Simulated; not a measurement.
System: the Cm⁺ ion, configuration [Rn] 5f7 7s2 (high spin). It is put inside a hard spherical wall of varying radius. All numbers are computed, not measured: scalar-relativistic Kohn-Sham, PBE, spin-polarised, spherical densities, point nucleus (the in-house radial solver). Wanted, and plotted below: the pressure on the wall (left axis) and the energy above the free species (right axis).

The pressure grows from 0.00028 GPa at 12 bohr through 22 GPa at 5 bohr to 290000 GPa at 1.5 bohr, and the energy above the free species from 0.000310 eV through 4.97 eV to 2565 eV. The pressure is −dE/dV with V = 4πR³/3.

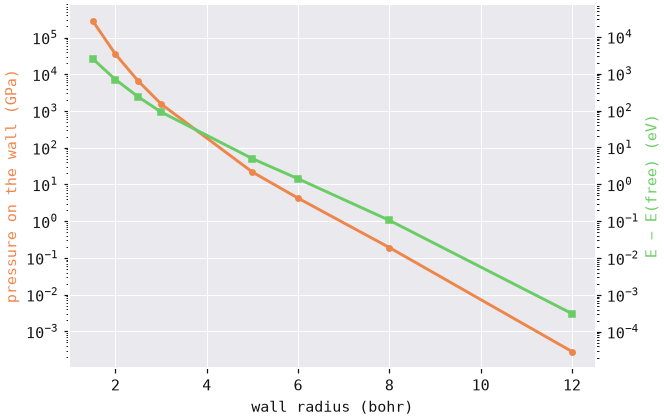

Timing: 10 timed runs behind this took 0.43 to 0.54 s of wall time each (median 0.48 s), on one thread (processor not recorded).
